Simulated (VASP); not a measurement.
## GW-BSE spectrum of BN (Qingsongite)

Aim: the optical spectrum of BN (Qingsongite) with the electron-hole interaction. The cell is of the zinc-blende type, one of the forms listed for this formula. The start is a cell from a database of measured crystal structures.

Program: VASP 6.6.1. Level of theory: PBE; plane waves and PAW (N_GW, B_GW), in the first sound run; inputs show where later runs differ. Results are calculated unless marked as measured.

### Step 1. Set-up

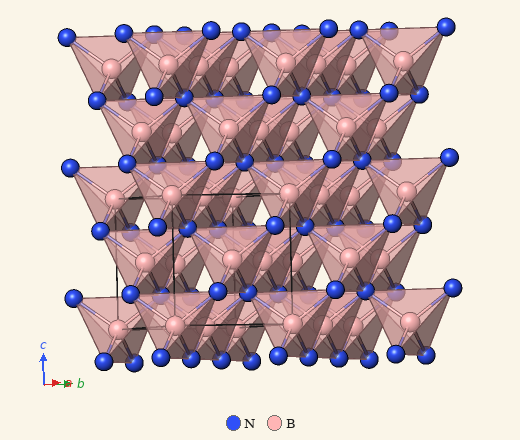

The starting structure, seen from a free direction (nitrogen blue, boron pink). 1×2×2 cells are drawn. This picture shows the conventional cell, with its axes. Some periodic images of atoms are drawn too.

As a file:

```xyz
2
Lattice="0.0000 1.8075 1.8075 1.8075 0.0000 1.8075 1.8075 1.8075 0.0000" Properties=species:S:1:pos:R:3 pbc="T T T"
N     2.7113    2.7113    2.7113
B     0.0000    0.0000    0.0000
```

### Step 2. Ground state

The orbitals come from a self-consistent PBE run with a tight EDIFF and a narrow smearing. KPOINTS_OPT adds the bands along a path, which shows whether the mesh holds the band edges.

The input, INCAR:

```
SYSTEM = BN
PREC = Accurate
ENCUT = 450
EDIFF = 1E-08
NELM = 100
ISMEAR = 0
SIGMA = 0.01
LREAL = .FALSE.
ALGO = Normal
GGA = PE
NBANDS = 10
LORBIT = 11
LWAVE = .TRUE.
LCHARG = .FALSE.
KPAR = 8
```

The input, POSCAR:

```
BN
1.0
    0.0000000000      1.8075000000      1.8075000000
    1.8075000000      0.0000000000      1.8075000000
    1.8075000000      1.8075000000      0.0000000000
N B
1 1
Direct
    0.7500000000      0.7500000000      0.7500000000
    0.0000000000      0.0000000000      0.0000000000
```

The input, KPOINTS:

```
Automatic mesh
0
Gamma
6 6 6
0 0 0
```

The input, KPOINTS_OPT:

```
Line mode
12
Line-mode
Reciprocal
  0.00000000   0.00000000   0.00000000 GAMMA
  0.50000000   0.00000000   0.50000000 X

  0.50000000   0.00000000   0.50000000 X
  0.50000000   0.25000000   0.75000000 W

  0.50000000   0.25000000   0.75000000 W
  0.37500000   0.37500000   0.75000000 K

  0.37500000   0.37500000   0.75000000 K
  0.00000000   0.00000000   0.00000000 GAMMA

  0.00000000   0.00000000   0.00000000 GAMMA
  0.50000000   0.50000000   0.50000000 L

  0.50000000   0.50000000   0.50000000 L
  0.62500000   0.25000000   0.62500000 U

  0.62500000   0.25000000   0.62500000 U
  0.50000000   0.25000000   0.75000000 W

  0.50000000   0.25000000   0.75000000 W
  0.50000000   0.50000000   0.50000000 L

  0.50000000   0.50000000   0.50000000 L
  0.37500000   0.37500000   0.75000000 K

  0.62500000   0.25000000   0.62500000 U
  0.50000000   0.00000000   0.50000000 X
```

PAW data sets: N_GW and B_GW (PBE family, release 64).

The run is started by

```sh
$ mpirun -np 8 vasp_std
```

What it wrote:

```text
[banner, memory and clock lines left out]
running    8 mpi-ranks, on    1 nodes
 distrk:  each k-point on    1 cores,    8 groups
 distr:  one band on    1 cores,    1 groups

 POSCAR found type information on POSCAR N B
 POSCAR found :  2 types and       2 ions
|                                                                             |
|           W    W    AA    RRRRR   N    N  II  N    N   GGGG   !!!           |
|           W    W   A  A   R    R  NN   N  II  NN   N  G    G  !!!           |
|           W    W  A    A  R    R  N N  N  II  N N  N  G       !!!           |
|           W WW W  AAAAAA  RRRRR   N  N N  II  N  N N  G  GGG   !            |
|           WW  WW  A    A  R   R   N   NN  II  N   NN  G    G                |
|           W    W  A    A  R    R  N    N  II  N    N   GGGG   !!!           |
|                                                                             |
|     For optimal performance we recommend to set                             |
|       NCORE = 2 up to number-of-cores-per-socket                            |
|     NCORE specifies how many cores store one orbital (NPAR=cpu/NCORE).      |
|     This setting can greatly improve the performance of VASP for DFT.       |
|     The default, NCORE=1 might be grossly inefficient on modern             |
|     multi-core architectures or massively parallel machines. Do your        |
|     Unfortunately you need to use the default for GW and RPA                |
|     calculations (for HF NCORE is supported but not extensively tested      |
|     yet).                                                                   |
|                                                                             |

 LDA part: xc-table for (Slater+PW92), standard interpolation
 POSCAR, INCAR and KPOINTS ok, starting setup
 FFT: planning ... GRIDC
 FFT: planning ... GRID_SOFT
 FFT: planning ... GRID
 WAVECAR not read
 entering main loop
       N       E                     dE             d eps       ncg     rms          rms(c)
DAV:   1     0.250081000667E+02    0.25008E+02   -0.50098E+03   320   0.795E+02
DAV:   2    -0.174886346214E+02   -0.42497E+02   -0.40792E+02   366   0.241E+02
DAV:   3    -0.183785720463E+02   -0.88994E+00   -0.88866E+00   398   0.302E+01
DAV:   4    -0.183816920660E+02   -0.31200E-02   -0.31196E-02   370   0.182E+00
DAV:   5    -0.183817132351E+02   -0.21169E-04   -0.21169E-04   396   0.149E-01    0.605E+00
DAV:   6    -0.175349198663E+02    0.84679E+00   -0.28633E+00   434   0.142E+01    0.229E+00
DAV:   7    -0.174572336591E+02    0.77686E-01   -0.87000E-02   450   0.308E+00    0.118E+00
DAV:   8    -0.174430792990E+02    0.14154E-01   -0.38444E-02   460   0.197E+00    0.142E-01
DAV:   9    -0.174434977751E+02   -0.41848E-03   -0.10571E-03   352   0.312E-01    0.384E-02
DAV:  10    -0.174434987764E+02   -0.10012E-05   -0.90310E-05   384   0.103E-01    0.934E-03
DAV:  11    -0.174435031982E+02   -0.44218E-05   -0.69851E-06   372   0.258E-02    0.368E-03
DAV:  12    -0.174435030509E+02    0.14723E-06   -0.83639E-07   426   0.948E-03    0.451E-04
DAV:  13    -0.174435031030E+02   -0.52093E-07   -0.25602E-08   354   0.153E-03    0.721E-05
DAV:  14    -0.174435031159E+02   -0.12902E-07   -0.83317E-10   224   0.303E-04    0.288E-05
DAV:  15    -0.174435031148E+02    0.10959E-08   -0.71224E-11   194   0.134E-04
   1 F= -.17443503E+02 E0= -.17443503E+02  d E =-.177632E-64
 Start KPOINTS_OPT (optional k-point list driver)
k-point batch [1-16\120]
       N       E                     dE             ncg
DAV:   1     0.787046535747E+03   -0.41953E+04      320
DAV:   2     0.403642791721E+02   -0.74668E+03      382
DAV:   3     0.268485077724E+02   -0.13516E+02      426
DAV:   4     0.268067007416E+02   -0.41807E-01      376
DAV:   5     0.268064511176E+02   -0.24962E-03      386
DAV:   6     0.268064489262E+02   -0.21915E-05      386
DAV:   7     0.268064488998E+02   -0.26320E-07      394
DAV:   8     0.268064488993E+02   -0.53877E-09      372
[...]
k-point batch [113-120\120]
       N       E                     dE             ncg
DAV:   1     0.364638178481E+04   -0.31377E+04      160
DAV:   2     0.331906883463E+04   -0.32731E+03      192
DAV:   3     0.331178871208E+04   -0.72801E+01      222
DAV:   4     0.331177366580E+04   -0.15046E-01      184
DAV:   5     0.331177356553E+04   -0.10028E-03      206
DAV:   6     0.331177356504E+04   -0.49021E-06      206
DAV:   7     0.331177356504E+04   -0.39472E-09      210
 writing wavefunctions
```

Wall time 4.2 s (8 MPI ranks of AMD EPYC 7R43, shared host); peak memory 0.66 GiB; 26 s of CPU time.

The logs omit lines about the potential files and the build; timing stands in the text.

OUTCAR, selected parts (step 2):

```text
ion  position               nearest neighbor table
   1  0.750  0.750  0.750-   2 1.57   2 1.57   2 1.57   2 1.57
   2  0.000  0.000  0.000-   1 1.57   1 1.57   1 1.57   1 1.57

  LATTYP: Found a face centered cubic cell.
 ALAT       =     3.6150000000

 Subroutine GETGRP returns: Found 24 space group operations
 (whereof 24 operations were pure point group operations)

The static configuration has the point symmetry T_d .

 Found     16 irreducible k-points:

   k-points           NKPTS =     16   k-points in BZ     NKDIM =     16   number of bands    NBANDS=     10

   dimension x,y,z NGX =    18 NGY =   18 NGZ =   18
   dimension x,y,z NGXF=    36 NGYF=   36 NGZF=   36

   ENCUT  =  450.0 eV  33.07 Ry    5.75 a.u.   4.42  4.42  4.42*2*pi/ulx,y,z

   NELECT =       8.0000    total number of electrons

 k-points in reciprocal lattice and weights: Automatic mesh
   0.00000000  0.00000000  0.00000000       0.005
   0.16666667  0.00000000  0.00000000       0.037
   0.33333333  0.00000000  0.00000000       0.037
   0.50000000  0.00000000  0.00000000       0.019
   0.16666667  0.16666667  0.00000000       0.028
   0.33333333  0.16666667  0.00000000       0.111
   0.50000000  0.16666667  0.00000000       0.111
  -0.33333333  0.16666667  0.00000000       0.111
  -0.16666667  0.16666667  0.00000000       0.056
[...]
-0.33333333  0.33333333  0.16666667       0.111
  -0.33333333  0.50000000  0.16666667       0.056

 average (electrostatic) potential at core
       1 -59.3431       2 -24.4177

 E-fermi :   7.5841

 k-point     1 :       0.0000    0.0000    0.0000
  band No.  band energies     occupation
      1     -12.7698      2.00000
      2       7.4659      2.00000
      3       7.4659      2.00000
      4       7.4659      2.00000
      5      16.2837      0.00000
      6      16.2837      0.00000
      7      16.2837      0.00000
      8      17.8070      0.00000
      9      32.2098      0.00000
    ...

 k-point     2 :       0.1667    0.0000    0.0000
  band No.  band energies     occupation
      1     -12.1008      2.00000
      2       4.4523      2.00000
      3       6.8429      2.00000
      4       6.8429      2.00000
      5      16.8071      0.00000
      6      17.1956      0.00000
      7      17.1956      0.00000
      8      19.7010      0.00000
      9      31.4659      0.00000
    ...

 k-point     3 :       0.3333    0.0000    0.0000
  band No.  band energies     occupation
      1     -10.2379      2.00000
      2      -0.4052      2.00000
      3       5.9031      2.00000
      4       5.9031      2.00000
      5      17.3685      0.00000
      6      18.1189      0.00000
      7      18.1189      0.00000
      8      22.0030      0.00000
      9      30.6953      0.00000
    ...

  Total       -0.0438754     -0.0438754     -0.0438754      0.0000000      0.0000000     -0.0000000
  in kB       -5.9520578     -5.9520578     -5.9520578      0.0000000      0.0000000     -0.0000000
  external PRESSURE =      -5.9520578 kB  Pullay stress =       0.0000000 kB

  energy-cutoff  :      450.00
  volume of cell :       11.81
      direct lattice vectors                 reciprocal lattice vectors
     0.000000000  1.807500000  1.807500000    -0.276625173  0.276625173  0.276625173
     1.807500000  0.000000000  1.807500000     0.276625173 -0.276625173  0.276625173
     1.807500000  1.807500000  0.000000000     0.276625173  0.276625173 -0.276625173

 POSITION                                       TOTAL-FORCE (eV/Angst)
 -----------------------------------------------------------------------------------
      2.71125      2.71125      2.71125         0.000000     -0.000000     -0.000000
      0.00000      0.00000      0.00000        -0.000000      0.000000      0.000000
 -----------------------------------------------------------------------------------
    total drift:                               -0.000001     -0.000001     -0.000001

  FREE ENERGIE OF THE ION-ELECTRON SYSTEM (eV)
  ---------------------------------------------------
  free  energy   TOTEN  =       -17.4435031148 eV

  energy  without entropy=      -17.4435031148  energy(sigma->0) =      -17.44350311

 total charge
# of ion       s       p       d       tot
------------------------------------------
    1        1.177   2.687   0.000   3.864
    2        0.641   1.258   0.000   1.898
--------------------------------------------------
tot          1.818   3.945   0.000   5.763

[... 3 further parts left out ...]
```

This step gave:

```
free energy (TOTEN)               : -17.44 eV
Fermi energy                      : 7.584 eV
pressure                          : -0.5952 GPa
least gap on mesh and path        : 4.458 eV
least direct gap on mesh and path : 8.818 eV
```

The highest empty bands on the path are converged less tightly, to about 0.1 eV. The electronic bands at the labelled points (eV, zero at the valence-band top; v1 is the highest filled band, c1 the lowest empty one):

| point | v3 | v2 | v1 | c1 | c2 | c3 | c4 |
| --- | --- | --- | --- | --- | --- | --- | --- |
| Γ | 0.00 | 0.00 | 0.00 | 8.82 | 8.82 | 8.82 | 10.34 |
| X | -8.92 | -4.91 | -4.91 | 4.46 | 9.23 | 17.93 | 17.93 |
| W | -7.59 | -6.97 | -6.51 | 9.60 | 13.31 | 14.51 | 14.65 |
| K | -8.13 | -7.67 | -4.08 | 6.91 | 12.87 | 15.83 | 16.69 |
| Γ | 0.00 | 0.00 | 0.00 | 8.82 | 8.82 | 8.82 | 10.34 |
| L | -10.70 | -1.94 | -1.94 | 10.14 | 10.71 | 10.71 | 15.26 |
| U | -8.13 | -7.67 | -4.08 | 6.91 | 12.87 | 15.83 | 16.69 |
| W | -7.59 | -6.97 | -6.51 | 9.60 | 13.31 | 14.51 | 14.65 |
| L | -10.70 | -1.94 | -1.94 | 10.14 | 10.71 | 10.71 | 15.26 |
| K | -8.13 | -7.67 | -4.08 | 6.91 | 12.87 | 15.83 | 16.69 |
| jump to U | -8.13 | -7.67 | -4.08 | 6.91 | 12.87 | 15.83 | 16.69 |
| X | -8.92 | -4.91 | -4.91 | 4.46 | 9.23 | 17.93 | 17.93 |

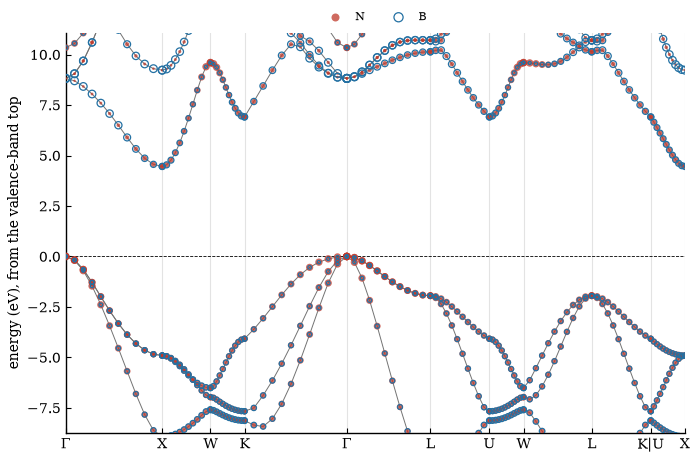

Electronic bands along the path; dots are coloured as in the legend, and their area grows with the weight.

The cell has a gap of 4.46 eV on mesh and path.

### Step 3. Empty bands

The next step needs empty bands that the ground-state run didn't converge, so the Hamiltonian is diagonalised exactly for NBANDS bands, in a single step. LOPTICS writes the k-derivatives of the orbitals (WAVEDER), which give the long-wavelength limit of the screening.

The input, INCAR:

```
SYSTEM = BN
PREC = Accurate
ENCUT = 450
ISMEAR = 0
SIGMA = 0.01
LREAL = .FALSE.
GGA = PE
NBANDS = 32
ALGO = Exact
NELM = 1
LWAVE = .TRUE.
LCHARG = .FALSE.
LOPTICS = .TRUE.
NEDOS = 1000
CSHIFT = 0.1
```

POSCAR is that of step 2.

KPOINTS is that of step 2.

The run is started by

```sh
$ mpirun -np 8 vasp_std
```

What it wrote:

```text
[banner, memory and clock lines left out]
running    8 mpi-ranks, on    1 nodes
 distrk:  each k-point on    8 cores,    1 groups
 distr:  one band on    1 cores,    8 groups

 POSCAR found type information on POSCAR N B
 POSCAR found :  2 types and       2 ions
 [... a notice as in an earlier step ...]

 LDA part: xc-table for (Slater+PW92), standard interpolation
 found WAVECAR, reading the header
  number of bands has changed, file:    10 present:    32
  trying to continue reading WAVECAR, but it might fail
 POSCAR, INCAR and KPOINTS ok, starting setup
 FFT: planning ... GRIDC
 FFT: planning ... GRID_SOFT
 FFT: planning ... GRID
 reading WAVECAR
 random initialization beyond band           10
 the WAVECAR file was read successfully
 initial charge from wavefunction
 entering main loop
       N       E                     dE             d eps       ncg     rms          rms(c)
DIA:   1    -0.174435031143E+02   -0.17444E+02    0.00000E+00     0   0.000E+00
   1 F= -.17443503E+02 E0= -.17443503E+02  d E =-.165676E-18
 writing wavefunctions
 optical routines
 imaginary and real dielectric function
 recalculating local potential from charge density
 direction            1
 direction            2
 direction            3
```

Elapsed: 2.6 s, on 8 MPI ranks; peak memory 0.6 GiB.

Parts of OUTCAR (step 3):

```text
The static configuration has the point symmetry T_d .

 Found     16 irreducible k-points:

   k-points           NKPTS =     16   k-points in BZ     NKDIM =     16   number of bands    NBANDS=     32

   NELECT =       8.0000    total number of electrons

 E-fermi :   7.5240

 k-point     2 :       0.1667    0.0000    0.0000
  band No.  band energies     occupation
      1     -12.1008      2.00000
      2       4.4523      2.00000
      3       6.8429      2.00000
      4       6.8429      2.00000
      5      16.8071      0.00000
      6      17.1956      0.00000
      7      17.1956      0.00000
      8      19.7010      0.00000
      9      31.4640      0.00000
    ...

 k-point     4 :       0.5000    0.0000    0.0000
  band No.  band energies     occupation
      1      -8.5537      2.00000
      2      -3.2294      2.00000
      3       5.5213      2.00000
      4       5.5213      2.00000
      5      17.6033      0.00000
      6      18.1727      0.00000
      7      18.1727      0.00000
      8      22.7282      0.00000
      9      30.9290      0.00000
    ...

  Total       -0.0438611     -0.0438611     -0.0438611     -0.0000000      0.0000000     -0.0000000
  in kB       -5.9501069     -5.9501069     -5.9501069     -0.0000000      0.0000000     -0.0000000
  external PRESSURE =      -5.9501069 kB  Pullay stress =       0.0000000 kB

 POSITION                                       TOTAL-FORCE (eV/Angst)
 -----------------------------------------------------------------------------------
      2.71125      2.71125      2.71125         0.000000     -0.000000      0.000000
      0.00000      0.00000      0.00000        -0.000000      0.000000     -0.000000
 -----------------------------------------------------------------------------------
    total drift:                               -0.000001     -0.000001     -0.000001

  FREE ENERGIE OF THE ION-ELECTRON SYSTEM (eV)
  ---------------------------------------------------
  free  energy   TOTEN  =       -17.4435031143 eV

  energy  without entropy=      -17.4435031143  energy(sigma->0) =      -17.44350311

 plasma frequency squared (from intraband transitions) (eV^2)
  --------------------------------------------------------------------------------------
       0.000       0.000       0.000
       0.000       0.000       0.000
       0.000       0.000       0.000

[... 12 parts as in an earlier step ...]
```

WAVECAR now holds 32 bands for 8 electrons. Its independent-particle dielectric tensor has xx, yy, zz = 4.8, 4.8, 4.8 on this mesh, which isn't tested for convergence in mesh or bands and lacks local fields.

[end of part 1 of 3]

[Lines on the potential files, build, host, timing and source positions are cut from VASP's logs without a mark.]

[Logs are printed without paths, hosts, clocks, repeated set-up lines and the standing remarks that a program may print on its own settings, such as how far it seeks lower states.]

[Hosts, paths, dates, database ids (printed as entryN), source tags and the programs' standing remarks are cut or masked in the printed files.]

[Pressures printed for these runs are not shown converged in the cutoff: they can be off by several GPa and have the wrong sign.]

[In band tables of VASP the shares of atoms and orbitals are scaled to a sum of 1 inside the atoms' spheres.]
